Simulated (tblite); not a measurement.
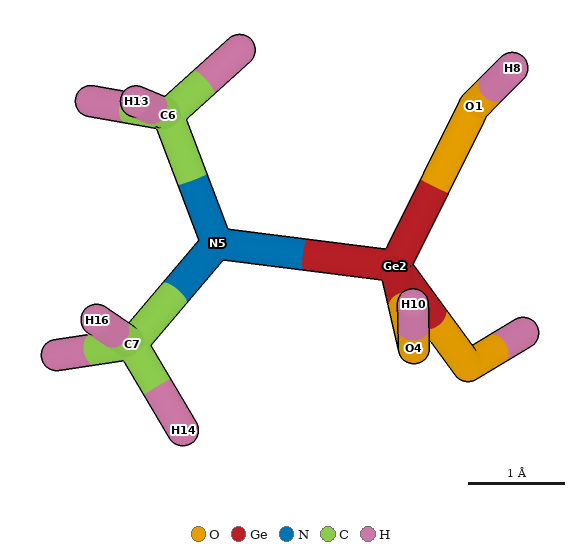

*The starting structure (stick view, seen on its broad side; atoms are numbered from 1 in the order of the input). Sticks mark near contacts.*

**Geometry relaxation, with input and output: C2H9GeNO3**

System: C2H9GeNO3, SMILES C[N](C)[Ge]([OH])([OH])[OH].
Method: GFN2-xTB geometry optimisation, gas phase (tblite 0.8.0).

### Input file
```
{"job": {"kind": "relax", "xc": "GFN2-xTB", "basis": "xTB"}, "charge": 0, "multiplicity": 1}
O     -0.903832     2.529027    -0.989695
Ge    -1.070268     0.676699    -1.038202
O     -2.848976     0.181518    -0.888124
O     -0.375279     0.043095    -2.668587
N     -0.064052    -0.082906     0.388199
C      0.840180     0.801506     1.074404
C      0.420361    -1.437206     0.190276
H     -0.471938     3.072742    -1.642078
H     -3.537676     0.775343    -0.612341
H      0.384052     0.425485    -3.117680
H      0.481397     1.765498     1.032554
H      0.942562     0.509140     2.074077
H      1.770527     0.745749     0.606773
H     -0.226918    -1.931655    -0.467438
H      0.396806    -1.939947     1.098592
H      1.367049    -1.415160    -0.170449
```

The first line tells a small driver script what to run in tblite; the rest is the geometry in Å.

Command:
```bash
OMP_NUM_THREADS=1 python <driver script> task.json out
```

### Output
```
step      E/eV     max force
  0    -706.18467    3.310
  1    -706.61764    1.307
  2    -706.76425    0.924
  3    -706.85283    0.689
  4    -706.92879    0.749
  5    -706.99490    0.899
  6    -707.05222    0.779
  7    -707.08078    0.421
  8    -707.09356    0.305
  9    -707.10493    0.451
 10    -707.11456    0.480
 11    -707.12314    0.294
 12    -707.12811    0.162
 13    -707.13205    0.141
 14    -707.13618    0.229
 15    -707.14136    0.261
 16    -707.14618    0.175
 17    -707.14960    0.130
 18    -707.15224    0.125
 19    -707.15471    0.177
 20    -707.15678    0.151
 21    -707.15861    0.091
 22    -707.16082    0.141
 23    -707.16365    0.173
 24    -707.16705    0.186
 25    -707.16987    0.153
 26    -707.17250    0.121
 27    -707.17446    0.128
 28    -707.17719    0.116
 29    -707.17835    0.102
 30    -707.17923    0.063
 31    -707.18002    0.125
 32    -707.18139    0.129
 33    -707.18321    0.147
 34    -707.18552    0.103
 35    -707.18654    0.167
 36    -707.18863    0.154
 37    -707.19094    0.177
 38    -707.19594    0.162
 39    -707.19686    0.275
 40    -707.19876    0.109
 41    -707.19971    0.152
 42    -707.20100    0.169
 43    -707.20218    0.176
 44    -707.20385    0.185
 45    -707.20708    0.250
 46    -707.21228    0.348
 47    -707.21863    0.248
 48    -707.16747    2.072
 49    -707.22608    0.161
 50    -707.22916    0.134
 51    -707.22875    0.920
 52    -707.23613    0.133
 53    -707.23796    0.190
 54    -707.24102    0.417
 55    -707.24278    0.283
 56    -707.24642    0.117
 57    -707.24861    0.121
 58    -707.25314    0.211
 59    -707.25623    0.190
 60    -707.26082    0.246
 61    -707.26724    0.177
 62    -707.27095    0.399
 63    -707.27660    0.153
 64    -707.27954    0.143
 65    -707.28358    0.112
 66    -707.28604    0.181
 67    -707.29049    0.183
 68    -707.29255    0.474
 69    -707.29653    0.300
 70    -707.30078    0.142
 71    -707.30492    0.155
 72    -707.31029    0.178
 73    -707.31412    0.166
 74    -707.31836    0.152
 75    -707.32075    0.187
 76    -707.32028    0.404
 77    -707.32282    0.104
 78    -707.32358    0.112
 79    -707.32571    0.088
 80    -707.32641    0.079
 81    -707.32755    0.122
 82    -707.32846    0.131
 83    -707.32984    0.106
 84    -707.33111    0.095
 85    -707.33231    0.092
 86    -707.33307    0.072
 87    -707.33366    0.050
 88    -707.33423    0.054
 89    -707.33489    0.056
 90    -707.33547    0.056
 91    -707.33596    0.046
 92    -707.33643    0.064
 93    -707.33697    0.051
 94    -707.33746    0.058
 95    -707.33779    0.037
 96    -707.33794    0.044
 97    -707.33808    0.026
 98    -707.33824    0.027
 99    -707.33840    0.025
100    -707.33851    0.018
101    -707.33860    0.021
102    -707.33867    0.018
103    -707.33873    0.017
104    -707.33878    0.023
105    -707.33884    0.023
106    -707.33890    0.023
107    -707.33894    0.013
108    -707.33897    0.011
109    -707.33900    0.013
110    -707.33903    0.015
111    -707.33908    0.017
112    -707.33915    0.019
113    -707.33925    0.023
114    -707.33937    0.026
115    -707.33951    0.026
116    -707.33964    0.026
117    -707.33975    0.020
118    -707.33983    0.021
119    -707.33988    0.023
120    -707.33991    0.016
121    -707.33993    0.013
122    -707.33995    0.011
123    -707.33997    0.015
124    -707.34001    0.018
125    -707.34004    0.017
126    -707.34008    0.012
127    -707.34011    0.011
128    -707.34013    0.012
129    -707.34014    0.013
130    -707.34015    0.012
131    -707.34016    0.011
132    -707.34017    0.010
133    -707.34018    0.008
134    -707.34019    0.007
```

### Trajectory as extended XYZ (Å, eV, eV/Å), 14 of the 28 frames kept, from step=0 to step=134
```
16
Properties=species:S:1:pos:R:3:forces:R:3 step=0 energy=-706.18467
O    -0.9038    2.5290   -0.9897   -0.4750  -0.9790   0.3750
Ge   -1.0703    0.6767   -1.0382   -0.0700   0.3810  -0.6480
O    -2.8490    0.1815   -0.8881    1.7630  -0.1230  -0.4190
O    -0.3753    0.0431   -2.6686   -0.6870   0.1950   0.7260
N    -0.0641   -0.0829    0.3882   -1.6610   0.3300  -0.5240
C     0.8402    0.8015    1.0744   -0.4150  -1.4500  -0.6790
C     0.4204   -1.4372    0.1903   -1.8050   1.5630   0.4240
H    -0.4719    3.0727   -1.6421    0.0570  -0.3500  -0.2170
H    -3.5377    0.7753   -0.6123    0.2280   0.4220   0.0690
H     0.3841    0.4255   -3.1177   -0.2970   0.1300   0.4680
H     0.4814    1.7655    1.0326   -0.8300   2.0530  -0.0670
H     0.9426    0.5091    2.0741    0.0630  -0.5740   1.6340
H     1.7705    0.7457    0.6068    2.0010   0.1410  -0.7090
H    -0.2269   -1.9317   -0.4674   -0.9110  -0.6760  -1.0580
H     0.3968   -1.9399    1.0986   -0.0100  -0.9200   1.9050
H     1.3670   -1.4152   -0.1704    3.0490  -0.1410  -1.2790
16
Properties=species:S:1:pos:R:3:forces:R:3 step=10 energy=-707.11456
O    -1.0012    2.4519   -0.9790   -0.0100  -0.0660  -0.0340
Ge   -1.0259    0.6927   -1.0529   -0.3050   0.1180  -0.3520
O    -2.6619    0.1902   -0.9923   -0.0950  -0.0260   0.0100
O    -0.5309    0.1022   -2.6217    0.0120   0.1450  -0.0240
N    -0.1024   -0.0383    0.3317    0.0590  -0.0200   0.0780
C     0.8322    0.7922    1.0548    0.1270   0.0900   0.0890
C     0.3778   -1.3964    0.1855    0.1240  -0.1380  -0.0130
H    -0.4918    2.9255   -1.6348   -0.0320  -0.0750   0.0470
H    -3.3108    0.7965   -0.6375    0.1300  -0.0080   0.0310
H     0.2904    0.4369   -2.9757    0.0390  -0.0710  -0.0220
H     0.4716    1.8193    1.0534    0.0270  -0.0560   0.0630
H     0.9096    0.4466    2.0888    0.0050  -0.0170  -0.0250
H     1.8329    0.7653    0.6004    0.0240   0.0330   0.0930
H    -0.2669   -1.9504   -0.4964   -0.0280   0.0770   0.0690
H     0.3773   -1.8996    1.1575   -0.0150   0.0760  -0.0270
H     1.4041   -1.4158   -0.2117   -0.0610  -0.0630   0.0190
16
Properties=species:S:1:pos:R:3:forces:R:3 step=20 energy=-707.15678
O    -1.0700    2.4251   -0.9983    0.0080   0.0550   0.0110
Ge   -1.0440    0.6795   -1.0987   -0.0440   0.1280  -0.0670
O    -2.6811    0.1733   -1.0090    0.0380  -0.0430   0.0250
O    -0.5601    0.1970   -2.7062    0.0010   0.0010   0.0460
N    -0.0578   -0.0113    0.2824    0.0170  -0.0250  -0.0090
C     0.8508    0.8021    1.0643    0.0120  -0.0290  -0.0100
C     0.3780   -1.3903    0.1844    0.0400  -0.0130  -0.0010
H    -0.5044    2.8852   -1.6139   -0.0080   0.0620   0.0170
H    -3.2645    0.8030   -0.5859    0.0400  -0.0490   0.0080
H     0.3383    0.3770   -2.9772    0.0070  -0.0650   0.0160
H     0.4850    1.8270    1.1034    0.0090  -0.0850  -0.0250
H     0.8990    0.4086    2.0846   -0.0410   0.0140  -0.0500
H     1.8710    0.7968    0.6536   -0.0370   0.0310   0.0100
H    -0.3051   -1.9343   -0.4685    0.0390   0.0150   0.0790
H     0.3716   -1.8524    1.1769   -0.0300   0.0390  -0.0520
H     1.3973   -1.4672   -0.2216   -0.0510  -0.0350   0.0020
16
Properties=species:S:1:pos:R:3:forces:R:3 step=30 energy=-707.17923
O    -1.1135    2.4679   -1.0056    0.0160  -0.0220   0.0380
Ge   -1.0298    0.7275   -1.1307    0.0250  -0.0170  -0.0070
O    -2.6366    0.1437   -0.9923   -0.0030   0.0280  -0.0390
O    -0.5579    0.2819   -2.7434    0.0270  -0.0030  -0.0430
N    -0.0044    0.0104    0.1977   -0.0110   0.0150   0.0000
C     0.8539    0.8022    1.0488    0.0020  -0.0240  -0.0020
C     0.3691   -1.3882    0.1712    0.0040   0.0400   0.0090
H    -0.5259    2.9643   -1.5717   -0.0250  -0.0100   0.0270
H    -3.2267    0.7332   -0.5250   -0.0130  -0.0270   0.0100
H     0.3729    0.2322   -2.9547   -0.0330  -0.0420   0.0330
H     0.4688    1.8178    1.1072    0.0330  -0.0260  -0.0200
H     0.8543    0.3682    2.0519   -0.0060   0.0410   0.0390
H     1.8918    0.8256    0.6911    0.0080   0.0260  -0.0110
H    -0.3457   -1.9474   -0.4307    0.0140   0.0570   0.0060
H     0.3557   -1.7810    1.1917   -0.0320  -0.0310  -0.0100
H     1.3781   -1.5392   -0.2352   -0.0070  -0.0050  -0.0300
16
Properties=species:S:1:pos:R:3:forces:R:3 step=40 energy=-707.19876
O    -1.1108    2.4760   -0.9130   -0.0350   0.0480  -0.0260
Ge   -1.0011    0.7609   -1.1534    0.0030  -0.0300   0.0040
O    -2.6059    0.1493   -1.0777    0.0430  -0.0640  -0.0440
O    -0.5027    0.3738   -2.7711    0.0660   0.0870  -0.0020
N     0.0475    0.0400    0.1470   -0.0310   0.0270   0.0150
C     0.8715    0.8266    1.0345   -0.0010  -0.0040   0.0030
C     0.3485   -1.3740    0.1466   -0.0210   0.0420   0.0110
H    -0.5925    3.0391   -1.4828    0.0100  -0.0260  -0.0260
H    -3.1799    0.5904   -0.4566   -0.0500   0.0370   0.0660
H     0.3542   -0.0309   -2.8933   -0.0460  -0.0180   0.0120
H     0.4903    1.8438    1.0625    0.0250   0.0130  -0.0190
H     0.8191    0.4133    2.0447    0.0100  -0.0210   0.0320
H     1.9242    0.8488    0.7255    0.0010  -0.0340  -0.0160
H    -0.4089   -1.8838   -0.4460    0.0450  -0.0650  -0.0370
H     0.3067   -1.7615    1.1680    0.0120  -0.0060   0.0190
H     1.3437   -1.5930   -0.2648   -0.0320   0.0130   0.0100
16
Properties=species:S:1:pos:R:3:forces:R:3 step=50 energy=-707.22916
O    -1.1231    2.4979   -0.8938   -0.0580   0.0460   0.0040
Ge   -1.0071    0.7874   -1.1274    0.0460  -0.0120  -0.0440
O    -2.6025    0.1340   -1.1149    0.0230   0.0040  -0.0160
O    -0.3915    0.5154   -2.7309    0.0730   0.0590  -0.0470
N    -0.0244    0.0378    0.2159   -0.0180  -0.0020   0.0220
C     0.8756    0.8223    1.0328    0.0010   0.0070  -0.0390
C     0.3274   -1.3645    0.1480    0.0300   0.0250  -0.0160
H    -0.6098    3.0301   -1.4983   -0.0160  -0.0030  -0.0110
H    -3.1782    0.5049   -0.4488   -0.0110  -0.0150   0.0100
H     0.2858   -0.1468   -2.8517   -0.0850  -0.0390   0.0110
H     0.5616    1.8614    0.9947   -0.0220   0.0200   0.0620
H     0.8352    0.4809    2.0723    0.0020  -0.0260  -0.0770
H     1.9138    0.7643    0.6832    0.0220  -0.0640   0.0200
H    -0.3698   -1.8881   -0.5046   -0.1090   0.0270   0.0730
H     0.2749   -1.7997    1.1499    0.0410  -0.0350  -0.0400
H     1.3362   -1.5184   -0.2562    0.0810   0.0080   0.0870
16
Properties=species:S:1:pos:R:3:forces:R:3 step=60 energy=-707.26082
O    -1.1729    2.5258   -0.8861   -0.0070   0.0630   0.0150
Ge   -0.9898    0.8305   -1.1309    0.0660  -0.0870  -0.0590
O    -2.5641    0.1190   -1.1874    0.0160  -0.0250  -0.0070
O    -0.2452    0.6098   -2.6940    0.0990  -0.1590   0.0220
N    -0.0571    0.0602    0.2438   -0.0420  -0.0830   0.1780
C     0.8901    0.8172    1.0281    0.0310   0.0210  -0.0300
C     0.3060   -1.3387    0.1635    0.0200  -0.0390  -0.0930
H    -0.6776    3.0763   -1.4895    0.0000   0.0060  -0.0120
H    -3.1261    0.3658   -0.4550   -0.0190  -0.0220  -0.0240
H     0.1455   -0.2548   -2.8363   -0.1530   0.1830  -0.0610
H     0.6340    1.8715    0.9694    0.0070   0.0110   0.1020
H     0.8447    0.4871    2.0713    0.0400   0.0510  -0.0620
H     1.9128    0.6790    0.6548    0.0440   0.0400   0.0810
H    -0.3916   -1.8434   -0.5019   -0.0480  -0.1020   0.0420
H     0.2721   -1.8188    1.1492   -0.0900   0.1720  -0.0550
H     1.3232   -1.4674   -0.2288    0.0360  -0.0320  -0.0390
16
Properties=species:S:1:pos:R:3:forces:R:3 step=75 energy=-707.32075
O    -1.1904    2.5274   -0.8803    0.0310  -0.0340   0.0060
Ge   -0.9044    0.8404   -1.1368    0.0150  -0.0780   0.0210
O    -2.4172    0.0004   -1.3078   -0.0640   0.0620   0.0590
O    -0.1129    0.6644   -2.6877    0.0500   0.1510   0.0980
N    -0.0639    0.0981    0.3291   -0.0030  -0.0100  -0.0350
C     0.9386    0.8193    1.0848    0.0030   0.0220  -0.0300
C     0.2628   -1.3106    0.2224    0.0140   0.0030  -0.0230
H    -0.7766    3.1111   -1.5139    0.0050  -0.0310  -0.0020
H    -3.0542    0.1823   -0.6171    0.0670  -0.0250  -0.0670
H    -0.1894   -0.1931   -3.0971   -0.0580  -0.0530  -0.0150
H     0.6759    1.8732    1.1106    0.0100   0.0200  -0.0060
H     0.9675    0.4388    2.1099   -0.0820  -0.0160  -0.0260
H     1.9427    0.7038    0.6594    0.0180   0.0540  -0.0430
H    -0.5011   -1.8114   -0.3708   -0.0270  -0.0390   0.0550
H     0.2902   -1.7518    1.2215   -0.0180   0.0000  -0.0070
H     1.2363   -1.4733   -0.2560    0.0400  -0.0270   0.0150
16
Properties=species:S:1:pos:R:3:forces:R:3 step=85 energy=-707.33231
O    -1.1469    2.5162   -0.8480   -0.0220   0.0010  -0.0010
Ge   -0.8976    0.8288   -1.1297    0.0100  -0.0270  -0.0170
O    -2.4097   -0.0125   -1.3322   -0.0050   0.0870   0.0280
O    -0.0928    0.7073   -2.6748   -0.0020  -0.0360  -0.0160
N    -0.0489    0.0867    0.3141   -0.0350  -0.0170   0.0120
C     0.9363    0.8292    1.0721   -0.0060  -0.0030   0.0020
C     0.2647   -1.3276    0.2425    0.0000   0.0040   0.0050
H    -0.7737    3.0760   -1.5275   -0.0120   0.0040   0.0240
H    -3.0552    0.1606   -0.6485    0.0420  -0.0210  -0.0330
H    -0.2391   -0.1164   -3.1366   -0.0060   0.0300  -0.0120
H     0.6492    1.8766    1.1145   -0.0390   0.0020  -0.0430
H     0.9643    0.4369    2.0913    0.0140  -0.0170   0.0150
H     1.9423    0.7552    0.6431    0.0190  -0.0170  -0.0130
H    -0.5168   -1.8440   -0.3157    0.0080   0.0260   0.0250
H     0.3002   -1.7382    1.2550    0.0260   0.0030  -0.0180
H     1.2277   -1.5158   -0.2493    0.0090  -0.0180   0.0440
16
Properties=species:S:1:pos:R:3:forces:R:3 step=95 energy=-707.33779
O    -1.1346    2.5108   -0.8275    0.0250  -0.0070  -0.0070
Ge   -0.8825    0.8251   -1.1331   -0.0070  -0.0090  -0.0190
O    -2.4054    0.0207   -1.3802   -0.0010  -0.0020   0.0350
O    -0.0686    0.7167   -2.6744    0.0070  -0.0250  -0.0160
N    -0.0586    0.0720    0.3251   -0.0070   0.0010  -0.0050
C     0.9324    0.8276    1.0630    0.0020   0.0120  -0.0010
C     0.2659   -1.3402    0.2700    0.0000   0.0030  -0.0020
H    -0.7950    3.0816   -1.5157   -0.0140  -0.0070   0.0330
H    -3.0330    0.1291   -0.6683    0.0090  -0.0050  -0.0140
H    -0.2858   -0.0639   -3.1812    0.0040   0.0230  -0.0050
H     0.6279    1.8701    1.0944    0.0060   0.0210   0.0070
H     0.9819    0.4432    2.0847   -0.0080   0.0020   0.0000
H     1.9330    0.7610    0.6192    0.0000  -0.0120  -0.0090
H    -0.5183   -1.8687   -0.2713    0.0050  -0.0030   0.0030
H     0.3170   -1.7334    1.2887   -0.0070   0.0040  -0.0110
H     1.2276   -1.5326   -0.2231   -0.0120   0.0050   0.0100
16
Properties=species:S:1:pos:R:3:forces:R:3 step=105 energy=-707.33884
O    -1.1225    2.5010   -0.8140   -0.0060   0.0040   0.0000
Ge   -0.8758    0.8194   -1.1409   -0.0020   0.0070   0.0050
O    -2.4001    0.0179   -1.3893    0.0100  -0.0050   0.0000
O    -0.0578    0.7128   -2.6807   -0.0100  -0.0180  -0.0070
N    -0.0628    0.0732    0.3255    0.0080   0.0000   0.0020
C     0.9313    0.8303    1.0590    0.0050   0.0030   0.0000
C     0.2622   -1.3390    0.2776    0.0000  -0.0060   0.0020
H    -0.8081    3.0897   -1.4980    0.0000  -0.0070   0.0030
H    -3.0232    0.1161   -0.6724    0.0000   0.0010   0.0010
H    -0.2991   -0.0503   -3.2031    0.0050   0.0220   0.0010
H     0.6316    1.8747    1.0905   -0.0010  -0.0050  -0.0080
H     0.9813    0.4472    2.0813    0.0010   0.0060  -0.0070
H     1.9299    0.7583    0.6110   -0.0010  -0.0050   0.0080
H    -0.5211   -1.8717   -0.2603    0.0000   0.0000  -0.0060
H     0.3142   -1.7278    1.2976   -0.0100   0.0040   0.0060
H     1.2240   -1.5330   -0.2137    0.0010  -0.0010  -0.0010
16
Properties=species:S:1:pos:R:3:forces:R:3 step=115 energy=-707.33951
O    -1.1426    2.4904   -0.8118    0.0080   0.0170  -0.0050
Ge   -0.8722    0.8141   -1.1452   -0.0110   0.0110   0.0200
O    -2.3901    0.0014   -1.3892   -0.0040  -0.0160  -0.0100
O    -0.0531    0.7251   -2.6852   -0.0130  -0.0170  -0.0110
N    -0.0553    0.0746    0.3199   -0.0020   0.0090   0.0130
C     0.9381    0.8311    1.0536    0.0080   0.0050   0.0100
C     0.2589   -1.3398    0.2870   -0.0020   0.0000  -0.0110
H    -0.8143    3.0837   -1.4850   -0.0010   0.0100   0.0050
H    -3.0131    0.1064   -0.6730    0.0000  -0.0030  -0.0050
H    -0.3123   -0.0175   -3.2279    0.0080   0.0110   0.0010
H     0.6459    1.8779    1.0721    0.0090   0.0000  -0.0130
H     0.9765    0.4596    2.0805   -0.0040  -0.0020   0.0040
H     1.9401    0.7439    0.6164    0.0000   0.0080  -0.0020
H    -0.5204   -1.8677   -0.2607   -0.0100  -0.0190   0.0030
H     0.2931   -1.7219    1.3104   -0.0040  -0.0010  -0.0070
H     1.2246   -1.5423   -0.1917    0.0180  -0.0140   0.0070
16
Properties=species:S:1:pos:R:3:forces:R:3 step=125 energy=-707.34004
O    -1.1532    2.4888   -0.8058   -0.0030   0.0040   0.0090
Ge   -0.8731    0.8148   -1.1448    0.0050  -0.0060   0.0080
O    -2.3826   -0.0118   -1.3933    0.0000  -0.0050  -0.0130
O    -0.0536    0.7330   -2.6848   -0.0070   0.0000  -0.0160
N    -0.0493    0.0758    0.3160    0.0020   0.0010   0.0030
C     0.9455    0.8328    1.0476    0.0030   0.0020   0.0020
C     0.2554   -1.3413    0.2920   -0.0030   0.0010  -0.0020
H    -0.8203    3.0915   -1.4680    0.0040   0.0010  -0.0050
H    -3.0085    0.0848   -0.6788   -0.0080  -0.0010   0.0050
H    -0.3219    0.0014   -3.2377    0.0050   0.0040   0.0040
H     0.6656    1.8829    1.0443    0.0000   0.0020   0.0030
H     0.9705    0.4786    2.0810   -0.0020  -0.0030   0.0030
H     1.9505    0.7296    0.6212    0.0020  -0.0060  -0.0060
H    -0.5182   -1.8673   -0.2660   -0.0030  -0.0020   0.0020
H     0.2692   -1.7215    1.3168    0.0030   0.0060  -0.0020
H     1.2280   -1.5532   -0.1693    0.0030   0.0010   0.0060
16
Properties=species:S:1:pos:R:3:forces:R:3 step=134 energy=-707.34019
O    -1.1548    2.4875   -0.8012   -0.0030   0.0040   0.0030
Ge   -0.8734    0.8149   -1.1458    0.0020  -0.0040   0.0040
O    -2.3801   -0.0163   -1.3997    0.0000   0.0010   0.0020
O    -0.0589    0.7422   -2.6892    0.0020   0.0040  -0.0010
N    -0.0477    0.0770    0.3144    0.0000  -0.0020   0.0010
C     0.9486    0.8323    1.0456    0.0010   0.0010  -0.0020
C     0.2541   -1.3407    0.2964   -0.0010  -0.0010   0.0000
H    -0.8223    3.0910   -1.4631   -0.0010   0.0020  -0.0020
H    -3.0083    0.0736   -0.6861   -0.0010  -0.0010   0.0000
H    -0.3257    0.0101   -3.2419    0.0040  -0.0040  -0.0040
H     0.6739    1.8838    1.0392   -0.0020   0.0040  -0.0010
H     0.9705    0.4810    2.0802    0.0000  -0.0030  -0.0010
H     1.9534    0.7226    0.6202    0.0040  -0.0010  -0.0010
H    -0.5183   -1.8681   -0.2621   -0.0010  -0.0010   0.0040
H     0.2645   -1.7159    1.3230   -0.0020  -0.0020  -0.0010
H     1.2285   -1.5561   -0.1596   -0.0010   0.0020  -0.0010
```

### Key numbers

| quantity | value |
| --- | --- |
| outcome | converged |
| total energy | −707.3402 eV |
| hardware | 1 CPU thread, shared host |
| wall time | 3.9 s |
| peak memory | 0.18 GiB |

Hardware used: one thread of Arm Neoverse N1. The machine was shared with other jobs.
